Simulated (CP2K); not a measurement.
# Near-edge X-ray absorption of N-methylpyrrole by TDDFT, part 2 of 2

Wanted: line positions and strengths at the C K edge of N-methylpyrrole.

CP2K 2026.2; core excitations of N-methylpyrrole by linear-response TDDFT with core-valence separation.

So far. Step 2 (Relaxing the start structure): The optimisation converged. Bond lengths (Å): C1–N2 1.453, N2–C3 1.380, N2–C6 1.379, C3–C4 1.385, C4–C5 1.424, C5–C6 1.386, C–H 1.084 to 1.100.

## (4) GW2X correction, C K edge

Level of this step: core excitations by linear-response TDDFT with core-valence separation, all-electron GAPW, PBEh(45%), GW2X correction of the core level (CP2K).

Changed: GW2X switched on. The orbitals of the earlier run with this functional and basis are copied in, so most of the SCF is skipped.

run.inp reads:

```
&GLOBAL
  PROJECT mol
  RUN_TYPE ENERGY
  PRINT_LEVEL LOW
  PREFERRED_DIAG_LIBRARY SCALAPACK
&END GLOBAL
&FORCE_EVAL
  &DFT
    BASIS_SET_FILE_NAME EMSL_BASIS_SETS
    POTENTIAL_FILE_NAME POTENTIAL
    AUTO_BASIS RI_XAS MEDIUM
    CHARGE 0
    &MGRID
      CUTOFF 300
      REL_CUTOFF 50
      NGRIDS 5
    &END MGRID
    &QS
      METHOD GAPW
    &END QS
    &POISSON
      PERIODIC NONE
      PSOLVER WAVELET
    &END POISSON
    &SCF
      SCF_GUESS RESTART
      EPS_SCF 1.0E-07
      MAX_SCF 60
    &END SCF
    &XC
      &XC_FUNCTIONAL
        &HYB_GGA_XC_PBEH
          _BETA 0.45
        &END HYB_GGA_XC_PBEH
      &END XC_FUNCTIONAL
      &HF
        FRACTION 0.45
        &MEMORY
          MAX_MEMORY 6000
        &END MEMORY
      &END HF
    &END XC
    &XAS_TDP
      &DONOR_STATES
        DEFINE_EXCITED BY_INDEX
        ATOM_LIST 1 3 4
        STATE_TYPES 1s 1s 1s
        N_SEARCH 6
        LOCALIZE
      &END DONOR_STATES
      TAMM_DANCOFF T
      N_EXCITED 30
      GRID C 150 200
      &KERNEL
        RI_REGION 3
        &XC_FUNCTIONAL
          &HYB_GGA_XC_PBEH
            _BETA 0.45
          &END HYB_GGA_XC_PBEH
        &END XC_FUNCTIONAL
        &EXACT_EXCHANGE
          FRACTION 0.45
        &END EXACT_EXCHANGE
      &END KERNEL
      &GW2X
      &END GW2X
    &END XAS_TDP
    &LOCALIZE
    &END LOCALIZE
  &END DFT
  &SUBSYS
    &CELL
      ABC 13 13 13
      PERIODIC NONE
    &END CELL
    &TOPOLOGY
      &CENTER_COORDINATES
      &END CENTER_COORDINATES
    &END TOPOLOGY
    &COORD
      C     1.866098    0.021412    0.238184
      N     0.418256    0.011461    0.112812
      C    -0.364277   -1.122579    0.042741
      C    -1.671278   -0.731971   -0.197173
      C    -1.678036    0.688897   -0.285647
      C    -0.375283    1.119622   -0.093499
      H     2.188473    0.948776    0.726556
      H     2.356636   -0.051882   -0.744052
      H     2.187866   -0.825752    0.856426
      H     0.075306   -2.105221    0.175828
      H    -2.523765   -1.396480   -0.288644
      H    -2.536401    1.329269   -0.457398
      H     0.056406    2.114448   -0.086134
    &END COORD
    &KIND C
      BASIS_SET aug-cc-pVDZ
      POTENTIAL ALL
    &END KIND
    &KIND N
      BASIS_SET aug-cc-pVDZ
      POTENTIAL ALL
    &END KIND
    &KIND H
      BASIS_SET aug-cc-pVDZ
      POTENTIAL ALL
    &END KIND
  &END SUBSYS
&END FORCE_EVAL
```

Launch:

```console
$ OMP_NUM_THREADS=2 cp2k.psmp -i run.inp -o run.out
```

Numbers of over 12 decimals in the logs are rounded to 6 here.

Output:

```text
 [... SCF ...]
 Total energy:                                              -249.237667
 [...]
  # Start of calculations for donor state of type 1s for atom   3 of kind C
    The following localized MO(s) have been associated with the donor state(s)
    based on the overlap with the components of a minimal STO basis:
                                             Spin   MO index     overlap(sum)
                                                1          4          0.98898
    The next best overlap for spin 1 is 0.00000 for MO with index    1
    Mulliken population analysis retricted to the associated MO(s) yields:
                                                  Spin  MO index     charge
                                                     1         4      0.989
    - GW2X correction for donor MO with spin  1 and MO index    4:
                             iteration                convergence (eV)
                                     1                       11.312758
                                     2                        2.239993
                                     3                        0.033310
                                     4                        0.000006
      Final GW2X shift for this donor MO (eV):   5.511604
    Calculations done:
    First singlet XAS excitation energy (eV):                288.120371
    Ionization potentials for XPS (GW2X):                    291.794423
  # Start of calculations for donor state of type 1s for atom   4 of kind C
    The following localized MO(s) have been associated with the donor state(s)
    based on the overlap with the components of a minimal STO basis:
                                             Spin   MO index     overlap(sum)
                                                1          5          0.98025
    The next best overlap for spin 1 is 0.00000 for MO with index    1
    Mulliken population analysis retricted to the associated MO(s) yields:
                                                  Spin  MO index     charge
                                                     1         5      0.979
    - GW2X correction for donor MO with spin  1 and MO index    5:
                             iteration                convergence (eV)
[...]
Final GW2X shift for this donor MO (eV):   5.786770
    Calculations done:
    First singlet XAS excitation energy (eV):                287.988362
    Ionization potentials for XPS (GW2X):                    291.133546
  # Computing the RI 3-center Exchange integrals for batch    2(/   2) of 1 atoms of kind: C
  # Start of calculations for donor state of type 1s for atom   1 of kind C
    The following localized MO(s) have been associated with the donor state(s)
    based on the overlap with the components of a minimal STO basis:
                                             Spin   MO index     overlap(sum)
                                                1          2          0.99554
    The next best overlap for spin 1 is 0.00000 for MO with index    1
    Mulliken population analysis retricted to the associated MO(s) yields:
                                                  Spin  MO index     charge
                                                     1         2      0.996
    - GW2X correction for donor MO with spin  1 and MO index    2:
                             iteration                convergence (eV)
[...]
2                        1.356266
                                     3                        0.009247
      Final GW2X shift for this donor MO (eV):   6.384228
    Calculations done:
    First singlet XAS excitation energy (eV):                291.150655
    Ionization potentials for XPS (GW2X):                    293.452471
  !===========================================================================!
  !     End of TDDFPT driven X-rays absorption spectroscopy calculations      !
  !===========================================================================!
 ENERGY| Total FORCE_EVAL ( QS ) energy [hartree]           -247.855300
```

The job ended after 39 s (2 threads of Intel Xeon Platinum 8559C (Emerald Rapids), shared host; peak memory 2.2 GiB; 67 s of CPU time).

The closing ENERGY line (-247.855 Ha) differs from the SCF total energy (-249.238 Ha); it is printed after the GW2X step and isn't used here.

Against PBEh(45%) in aug-cc-pVDZ, the leading lines move by +6.38 eV (C1, to 291.15), +5.51 eV (C3, to 288.12) and +5.79 eV (C4, to 287.99).

```tsv
atom	GW2X shift (eV)	core ionisation energy (eV)	leading line (eV)	term value (eV)
C1	6.38	293.45	291.15	2.30
C3	5.51	291.79	288.12	3.67
C4	5.79	291.13	287.99	3.14
```

## (5) Another basis, C K edge

Changed: basis from aug-cc-pVDZ to pc-2.

run.inp reads:

```
&GLOBAL
  PROJECT mol
  RUN_TYPE ENERGY
  PRINT_LEVEL LOW
  PREFERRED_DIAG_LIBRARY SCALAPACK
&END GLOBAL
&FORCE_EVAL
  &DFT
    BASIS_SET_FILE_NAME EMSL_BASIS_SETS
    POTENTIAL_FILE_NAME POTENTIAL
    AUTO_BASIS RI_XAS MEDIUM
    CHARGE 0
    &MGRID
      CUTOFF 300
      REL_CUTOFF 50
      NGRIDS 5
    &END MGRID
    &QS
      METHOD GAPW
    &END QS
    &POISSON
      PERIODIC NONE
      PSOLVER WAVELET
    &END POISSON
    &SCF
      SCF_GUESS ATOMIC
      EPS_SCF 1.0E-07
      MAX_SCF 60
    &END SCF
    &XC
      &XC_FUNCTIONAL
        &HYB_GGA_XC_PBEH
          _BETA 0.45
        &END HYB_GGA_XC_PBEH
      &END XC_FUNCTIONAL
      &HF
        FRACTION 0.45
        &MEMORY
          MAX_MEMORY 6000
        &END MEMORY
      &END HF
    &END XC
    &XAS_TDP
      &DONOR_STATES
        DEFINE_EXCITED BY_INDEX
        ATOM_LIST 1 3 4
        STATE_TYPES 1s 1s 1s
        N_SEARCH 6
        LOCALIZE
      &END DONOR_STATES
      TAMM_DANCOFF T
      N_EXCITED 30
      GRID C 150 200
      &KERNEL
        RI_REGION 3
        &XC_FUNCTIONAL
          &HYB_GGA_XC_PBEH
            _BETA 0.45
          &END HYB_GGA_XC_PBEH
        &END XC_FUNCTIONAL
        &EXACT_EXCHANGE
          FRACTION 0.45
        &END EXACT_EXCHANGE
      &END KERNEL
    &END XAS_TDP
    &LOCALIZE
    &END LOCALIZE
  &END DFT
  &SUBSYS
    &CELL
      ABC 13 13 13
      PERIODIC NONE
    &END CELL
    &TOPOLOGY
      &CENTER_COORDINATES
      &END CENTER_COORDINATES
    &END TOPOLOGY
    &COORD
      C     1.866098    0.021412    0.238184
      N     0.418256    0.011461    0.112812
      C    -0.364277   -1.122579    0.042741
      C    -1.671278   -0.731971   -0.197173
      C    -1.678036    0.688897   -0.285647
      C    -0.375283    1.119622   -0.093499
      H     2.188473    0.948776    0.726556
      H     2.356636   -0.051882   -0.744052
      H     2.187866   -0.825752    0.856426
      H     0.075306   -2.105221    0.175828
      H    -2.523765   -1.396480   -0.288644
      H    -2.536401    1.329269   -0.457398
      H     0.056406    2.114448   -0.086134
    &END COORD
    &KIND C
      BASIS_SET pc-2
      POTENTIAL ALL
    &END KIND
    &KIND N
      BASIS_SET pc-2
      POTENTIAL ALL
    &END KIND
    &KIND H
      BASIS_SET pc-2
      POTENTIAL ALL
    &END KIND
  &END SUBSYS
&END FORCE_EVAL
```

Output:

```text
 [... SCF ...]
 Total energy:                                              -249.297012
 [...]
  # Start of calculations for donor state of type 1s for atom   3 of kind C
    The following localized MO(s) have been associated with the donor state(s)
    based on the overlap with the components of a minimal STO basis:
                                             Spin   MO index     overlap(sum)
                                                1          4          0.99840
[...]
Mulliken population analysis retricted to the associated MO(s) yields:
                                                  Spin  MO index     charge
                                                     1         2      0.998
    Calculations done:
    First singlet XAS excitation energy (eV):                284.800611
  !===========================================================================!
  !     End of TDDFPT driven X-rays absorption spectroscopy calculations      !
  !===========================================================================!
 ENERGY| Total FORCE_EVAL ( QS ) energy [hartree]           -249.297012
```

Elapsed: 2.3 min, on 2 threads; peak memory 3.7 GiB; 4.2 min of CPU time.

Against PBEh(45%) in aug-cc-pVDZ, the leading lines move by +0.03 eV (C1, to 284.80), -0.28 eV (C3, to 282.33) and -0.29 eV (C4, to 281.91); the strength of C1's goes from 0.0093 to 0.0162. The next line of C1 over the strength cut lies 0.27 eV higher, against 0.42.

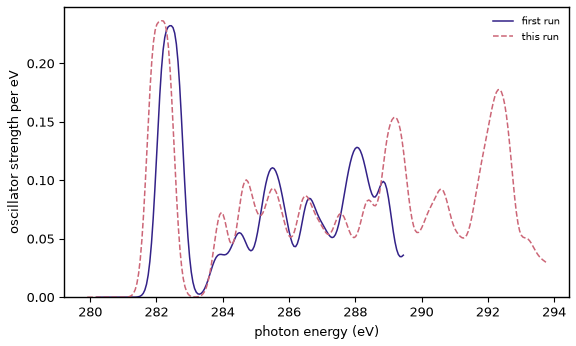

This run beside the first.

## (6) Full TDDFT, C K edge

Changed: the Tamm–Dancoff approximation dropped. The orbitals of the earlier run with this functional and basis are copied in, so most of the SCF is skipped.

run.inp reads:

```
&GLOBAL
  PROJECT mol
  RUN_TYPE ENERGY
  PRINT_LEVEL LOW
  PREFERRED_DIAG_LIBRARY SCALAPACK
&END GLOBAL
&FORCE_EVAL
  &DFT
    BASIS_SET_FILE_NAME EMSL_BASIS_SETS
    POTENTIAL_FILE_NAME POTENTIAL
    AUTO_BASIS RI_XAS MEDIUM
    CHARGE 0
    &MGRID
      CUTOFF 300
      REL_CUTOFF 50
      NGRIDS 5
    &END MGRID
    &QS
      METHOD GAPW
    &END QS
    &POISSON
      PERIODIC NONE
      PSOLVER WAVELET
    &END POISSON
    &SCF
      SCF_GUESS RESTART
      EPS_SCF 1.0E-07
      MAX_SCF 60
    &END SCF
    &XC
      &XC_FUNCTIONAL
        &HYB_GGA_XC_PBEH
          _BETA 0.45
        &END HYB_GGA_XC_PBEH
      &END XC_FUNCTIONAL
      &HF
        FRACTION 0.45
        &MEMORY
          MAX_MEMORY 6000
        &END MEMORY
      &END HF
    &END XC
    &XAS_TDP
      &DONOR_STATES
        DEFINE_EXCITED BY_INDEX
        ATOM_LIST 1 3 4
        STATE_TYPES 1s 1s 1s
        N_SEARCH 6
        LOCALIZE
      &END DONOR_STATES
      TAMM_DANCOFF F
      N_EXCITED 30
      GRID C 150 200
      &KERNEL
        RI_REGION 3
        &XC_FUNCTIONAL
          &HYB_GGA_XC_PBEH
            _BETA 0.45
          &END HYB_GGA_XC_PBEH
        &END XC_FUNCTIONAL
        &EXACT_EXCHANGE
          FRACTION 0.45
        &END EXACT_EXCHANGE
      &END KERNEL
    &END XAS_TDP
    &LOCALIZE
    &END LOCALIZE
  &END DFT
  &SUBSYS
    &CELL
      ABC 13 13 13
      PERIODIC NONE
    &END CELL
    &TOPOLOGY
      &CENTER_COORDINATES
      &END CENTER_COORDINATES
    &END TOPOLOGY
    &COORD
      C     1.866098    0.021412    0.238184
      N     0.418256    0.011461    0.112812
      C    -0.364277   -1.122579    0.042741
      C    -1.671278   -0.731971   -0.197173
      C    -1.678036    0.688897   -0.285647
      C    -0.375283    1.119622   -0.093499
      H     2.188473    0.948776    0.726556
      H     2.356636   -0.051882   -0.744052
      H     2.187866   -0.825752    0.856426
      H     0.075306   -2.105221    0.175828
      H    -2.523765   -1.396480   -0.288644
      H    -2.536401    1.329269   -0.457398
      H     0.056406    2.114448   -0.086134
    &END COORD
    &KIND C
      BASIS_SET aug-cc-pVDZ
      POTENTIAL ALL
    &END KIND
    &KIND N
      BASIS_SET aug-cc-pVDZ
      POTENTIAL ALL
    &END KIND
    &KIND H
      BASIS_SET aug-cc-pVDZ
      POTENTIAL ALL
    &END KIND
  &END SUBSYS
&END FORCE_EVAL
```

Output:

```text
 [... SCF ...]
 Total energy:                                              -249.237667
 [...]
  # Start of calculations for donor state of type 1s for atom   3 of kind C
    The following localized MO(s) have been associated with the donor state(s)
    based on the overlap with the components of a minimal STO basis:
                                             Spin   MO index     overlap(sum)
                                                1          4          0.98898
[...]
Mulliken population analysis retricted to the associated MO(s) yields:
                                                  Spin  MO index     charge
                                                     1         2      0.996
    Calculations done:
    First singlet XAS excitation energy (eV):                284.765272
  !===========================================================================!
  !     End of TDDFPT driven X-rays absorption spectroscopy calculations      !
  !===========================================================================!
 ENERGY| Total FORCE_EVAL ( QS ) energy [hartree]           -249.237667
```

The job ended after 37 s (2 threads; peak memory 2.1 GiB; 64 s of CPU time).

Against PBEh(45%) in aug-cc-pVDZ, the leading lines move by -0.01 eV (C1, to 284.76), 0.00 eV (C3, to 282.61) and 0.00 eV (C4, to 282.20).

## (7) The C K edge level by level

```tsv
level	exact exchange (%)	C1 (eV)	C3 (eV)	C4 (eV)
PBEh(45%)	45	284.77	282.61	282.20
PBEh(45%) + GW2X	45	291.15	288.12	287.99
```

Leading lines.

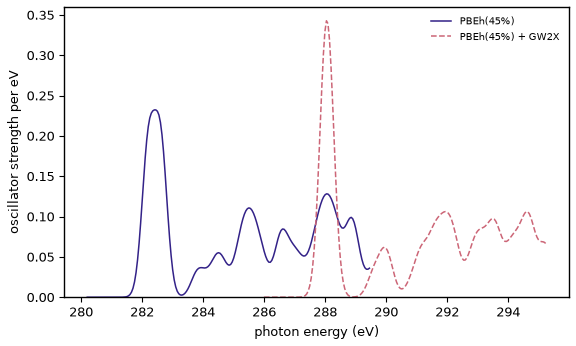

The spectrum at each level.

## (8) Outcome

- C 1s ionisation energy, PBEh(45%) + GW2X: C1 293.45, C3 291.79 and C4 291.13 eV
- C K edge, leading lines, PBEh(45%) + GW2X: C1 291.15 eV, C3 288.12 eV and C4 287.99 eV

In words: At PBEh(45%) + GW2X the leading lines run from C4 (bonded to 2 C and H) to C1 (bonded to N and 3 H) over 3.16 eV. Lines are vertical, at one geometry, with no vibrational structure. GW2X ionisation energies and lines can be off by 1 to 2 eV either way, and a good line position may hide errors that cancel. These values hold no scalar relativity, about 0.1 eV for C 1s. Rydberg lines, and the discretised continuum above threshold, depend on the basis and the box.

[Banner, clock and machine lines of the logs are left out without a mark of their own.]

[Logs are printed without paths, hosts, clocks, repeated set-up lines and the standing remarks that a program may print on its own settings, such as how far it seeks lower states.]

[Hosts, paths, dates, database ids (printed as entryN), source tags and the programs' standing remarks are cut or masked in the printed files.]
